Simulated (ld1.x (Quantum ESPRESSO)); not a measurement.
# A TM potential for tellurium, from input to tests

Do these settings give a usable potential? It is generated, then checked for transferability, scattering, ghosts and hardness.

Program: ld1.x (Quantum ESPRESSO) 7.5. Reference atom: Wu–Cohen, fully relativistic, spherical and spin-unpolarised. All values are calculated.

### 1 Starting point

The settings as typed:

```json
{"element": "tellurium (Te, Z = 52)", "type": "norm-conserving Troullier–Martins (Kleinman–Bylander form)", "frozen core": "[Kr] 4d10", "valence charge": "6", "reference configuration": "5s2 5p4", "partial waves": "5s (bound): rc 1.80 bohr; 5p (bound): rc 2.30 bohr", "local potential": "all-electron potential smoothed inside 1.50 bohr (lloc = -1)", "core correction": "a·sin(br)/r model core inside 1.50 bohr"}
```

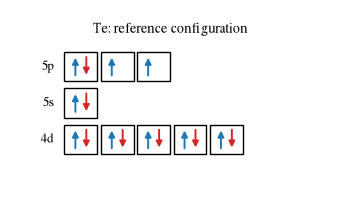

The outer shells as boxes. The arrows follow Hund's rule for the drawing; the calculation itself is spin-unpolarised.

The nodes and maxima of the atom's own shells, from an earlier all-electron run, set the scale for the radii.

All-electron outer shells of the reference configuration (Wu–Cohen, scalar-relativistic, ld1.x):

```json
{"shell": "4p", "level (eV)": "-114.27", "outermost node (bohr)": "0.38", "outermost maximum (bohr)": "0.74"}
{"shell": "4d", "level (eV)": "-41.58", "outermost node (bohr)": "0.36", "outermost maximum (bohr)": "0.81"}
{"shell": "5s", "level (eV)": "-15.16", "outermost node (bohr)": "0.91", "outermost maximum (bohr)": "1.80"}
{"shell": "5p", "level (eV)": "-5.97", "outermost node (bohr)": "1.00", "outermost maximum (bohr)": "2.17"}
```

### 2 The generation run

Te.in reads:

```
 &input
   title='Te', zed=52., rel=2, dft='WC', iswitch=3,
   config='[Kr] 4d10 5s2 5p4', rel_dist='average',
   nld=3, rlderiv=2.50, eminld=-3.0, emaxld=5.0, deld=0.02
 /
 &inputp
   pseudotype=2, tm=.true., lloc=-1, rcloc=1.50,
   nlcc=.true., rcore=1.50,
   file_pseudopw='Te.UPF', file_wfcaegen='ae.wfc', file_wfcncgen='nc.wfc', file_beta='beta', file_chi='chi'
 /
2
5S  1  0   2.00   0.00  1.80  1.80  0.0
5P  2  1   4.00   0.00  2.30  2.30  0.0
 &test
   configts(1)='5s2 5p4'
 /
```

On the command line:

```
ld1.x < Te.in > Te.out
```

Output in Te.out (without the banner and most projector matrices):

```text
     Program LD1 v.7.5
     --------------------------- All-electron run ----------------------------

     Te
     dirac relativistic calculation

     atomic number is 52.00
     dft =WC   lsd =0 sic =0 latt =0  beta=0.20 tr2=1.0E-14
     Exchange-correlation= WC
                           (   1   4  11   4   0   0   0)
     mesh =1245 r(mesh) =  99.36066 a.u. xmin = -7.00 dx = 0.01250
     1 Ry =  13.60569312 eV, c = 137.03599908

     n l j   nl                  e(Ry)          e(Ha)          e(eV)
     Spin orbit split results
     1 0 0.5 1S 1( 2.00)     -2322.7609     -1161.3805    -31602.7722
     2 0 0.5 2S 1( 2.00)      -356.0717      -178.0358     -4844.6022
     2 1 0.5 2P 1( 2.00)      -333.6688      -166.8344     -4539.7949
     2 1 1.5 2P 1( 4.00)      -313.4914      -156.7457     -4265.2675
     3 0 0.5 3S 1( 2.00)       -70.8463       -35.4232      -963.9131
     3 1 0.5 3P 1( 2.00)       -61.6285       -30.8142      -838.4978
     3 1 1.5 3P 1( 4.00)       -57.8688       -28.9344      -787.3456
     4 0 0.5 4S 1( 2.00)       -12.0575        -6.0287      -164.0505
     4 1 0.5 4P 1( 2.00)        -8.8885        -4.4443      -120.9342
     4 1 1.5 4P 1( 4.00)        -8.1723        -4.0861      -111.1894
     3 2 1.5 3D 1( 4.00)       -41.5860       -20.7930      -565.8070
     3 2 2.5 3D 1( 6.00)       -40.7999       -20.3999      -555.1103
     4 2 1.5 4D 1( 4.00)        -3.1173        -1.5586       -42.4124
     4 2 2.5 4D 1( 6.00)        -3.0092        -1.5046       -40.9426
     5 0 0.5 5S 1( 2.00)        -1.1131        -0.5565       -15.1444
     5 1 0.5 5P 1( 1.33)        -0.4794        -0.2397        -6.5230
     5 1 1.5 5P 1( 2.67)        -0.4203        -0.2101        -5.7180
     Averaged results
     1 0     1S 1( 2.00)     -2322.7609     -1161.3805    -31602.7722
     2 0     2S 1( 2.00)      -356.0717      -178.0358     -4844.6022
     2 1     2P 1( 6.00)      -320.2172      -160.1086     -4356.7766
     3 0     3S 1( 2.00)       -70.8463       -35.4232      -963.9131
     3 1     3P 1( 6.00)       -59.1220       -29.5610      -804.3964
     4 0     4S 1( 2.00)       -12.0575        -6.0287      -164.0505
     4 1     4P 1( 6.00)        -8.4110        -4.2055      -114.4377
     3 2     3D 1(10.00)       -41.1143       -20.5572      -559.3890
     4 2     4D 1(10.00)        -3.0524        -1.5262       -41.5305
     5 0     5S 1( 2.00)        -1.1131        -0.5565       -15.1444
     5 1     5P 1( 4.00)        -0.4400        -0.2200        -5.9863

     final scf error:  1.4E-15 reached in  26 iterations

     Etot =  -13592.063251 Ry,   -6796.031626 Ha, -184929.441504 eV

     Ekin =   14374.752402 Ry,    7187.376201 Ha,  195578.469899 eV
     Encl =  -33021.319957 Ry,  -16510.659978 Ha, -449277.945845 eV
     Eh   =    5405.063681 Ry,    2702.531840 Ha,   73539.637748 eV
     Exc  =    -350.559377 Ry,    -175.279689 Ha,   -4769.603306 eV

     normalization and overlap integrals

     s(1S/1S) =  1.000000  <r> =   0.0278  <r2> =    0.0010  r(max) =   0.0178
     s(2S/2S) =  1.000000  <r> =   0.1194  <r2> =    0.0169  r(max) =   0.1014
     s(2P/2P) =  1.000000  <r> =   0.1008  <r2> =    0.0125  r(max) =   0.0780
     s(2P/2P) =  1.000000  <r> =   0.1064  <r2> =    0.0138  r(max) =   0.0830
     s(3S/3S) =  1.000000  <r> =   0.3220  <r2> =    0.1186  r(max) =   0.2934
     s(3P/3P) =  1.000000  <r> =   0.3123  <r2> =    0.1134  r(max) =   0.2791
     s(3P/3P) =  1.000000  <r> =   0.3237  <r2> =    0.1216  r(max) =   0.2897
     s(4S/4S) =  1.000000  <r> =   0.7646  <r2> =    0.6611  r(max) =   0.7038
     s(4P/4P) =  1.000000  <r> =   0.8015  <r2> =    0.7331  r(max) =   0.7216
     s(4P/4P) =  1.000000  <r> =   0.8303  <r2> =    0.7867  r(max) =   0.7492
     s(3D/3D) =  1.000000  <r> =   0.2947  <r2> =    0.1030  r(max) =   0.2372
     s(3D/3D) =  1.000000  <r> =   0.2984  <r2> =    0.1054  r(max) =   0.2402
     s(4D/4D) =  1.000000  <r> =   0.9655  <r2> =    1.0966  r(max) =   0.8076
     s(4D/4D) =  1.000000  <r> =   0.9778  <r2> =    1.1252  r(max) =   0.8177
     s(5S/5S) =  1.000000  <r> =   2.0832  <r2> =    4.9311  r(max) =   1.7972
     s(5P/5P) =  1.000000  <r> =   2.5722  <r2> =    7.6639  r(max) =   2.1144
     s(5P/5P) =  1.000000  <r> =   2.7021  <r2> =    8.4714  r(max) =   2.1952

     ------------------------ End of All-electron run ------------------------

     --------------------- Generating NC pseudopotential ---------------------

      Generating local potential from pseudized AE potential:
      Matching radius rcloc =   1.5000

      Local pseudo, rcloc= 1.490 Estimated cut-off energy=    11.26 Ry

      Computing core charge for nlcc:

       r > 1.51 : true rho core
       r < 1.51 : rho core = a sin(br)/r    a=   6.00  b=   1.79

      Integrated core pseudo-charge :   6.47

     Fully relativistic calculation: |psi|^2

     Wfc 5S LC norm =  0.99989953 SC norm =  0.00009805 missing  0.00000243

     Wfc 5P LC norm =  0.99993501 SC norm =  0.00006466 missing  0.00000032

     Wfc 5P LC norm =  0.99994120 SC norm =  0.00005352 missing  0.00000528

      Wfc   5S  rcut= 1.820  Using Troullier-Martins method

      Wfc   5P  rcut= 2.279  Using Troullier-Martins method

      Wfc   5P  rcut= 2.279  Using Troullier-Martins method

     ------------------- End of pseudopotential generation -------------------

     [... the all-electron block is printed once more ...]


     Computing logarithmic derivative in   2.50309
     Computing logarithmic derivative in   2.50309
     Computing the partial wave expansion
     R is outside the sphere for l=    0 j= 0.50
     R is outside the sphere for l=    1 j= 0.50
     R is outside the sphere for l=    1 j= 1.50

     ---------------------- Testing the pseudopotential ----------------------

     Te
     dirac relativistic calculation

     atomic number is 52.00   valence charge is  6.00
     dft =WC   lsd =0 sic =0 latt =0  beta=0.20 tr2=1.0E-14
     mesh =1245 r(mesh) =  99.36066 xmin = -7.00 dx = 0.01250

     n l  j  nl             e AE (Ry)       e PS (Ry)    De AE-PS (Ry)
     1 0 0.5 5S   1( 2.00)       -1.11309       -1.11310        0.00001
     2 1 0.5 5P   1( 1.33)       -0.47943       -0.47943       -0.00000
     2 1 1.5 5P   1( 2.67)       -0.42026       -0.42027        0.00000

     eps = 5.2E-15  iter =  6

     Etot =  -13592.063251 Ry,   -6796.031626 Ha, -184929.441504 eV
     Etotps =   -23.901416 Ry,     -11.950708 Ha,    -325.195326 eV

     Ekin =       4.636618 Ry,       2.318309 Ha,      63.084399 eV
     Encl =     -34.270692 Ry,     -17.135346 Ha,    -466.276518 eV
     Ehrt =      13.175836 Ry,       6.587918 Ha,     179.266375 eV
     Ecxc =     -11.771583 Ry,      -5.885792 Ha,    -160.160548 eV
     (Ecc =      -7.507116 Ry,      -3.753558 Ha,    -102.139523 eV)
     Epseu=       4.328406 Ry,       2.164203 Ha,      58.890966 eV

     ---------------------- End of pseudopotential test ----------------------
```

Wall time 1.2 s (1 thread, shared host). (Generation and the later configuration tests together.)

[end of part 1 of 2]
